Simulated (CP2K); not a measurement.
# Thioacetamide: bond lengths and angles

Thioacetamide (C₂H₅NS), its geometry optimised with PBE in CP2K. Hydrogen atoms carry no label.

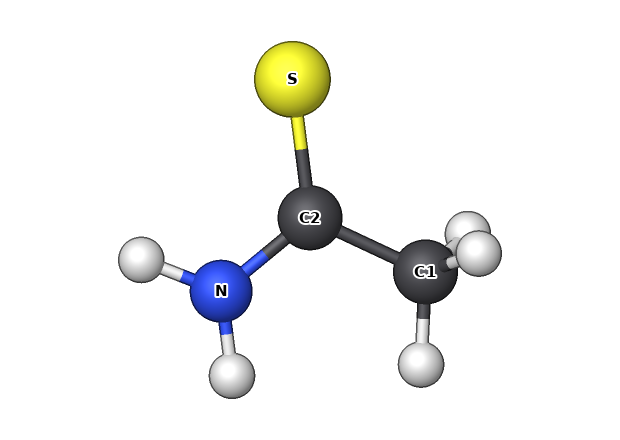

All atoms other than hydrogen lie in one plane, to within 0.01 Å. Among the bonds without hydrogen the shortest is a C–N bond with 1.356 Å, the longest a C–S bond with 1.656 Å.

| bond | length (Å) |
| --- | --- |
| C1–C2 | 1.511 |
| C2–N | 1.356 |
| C2–S | 1.656 |

| angle | degrees |
| --- | --- |
| C1–C2–N | 115.0 |
| C1–C2–S | 122.9 |
| N–C2–S | 122.1 |

The run (CP2K, relaxation, PBE, C2H5NS, 9 atoms, basis TZV2P-MOLOPT) took 82 s on 2 threads of Arm Neoverse V1, shared host.
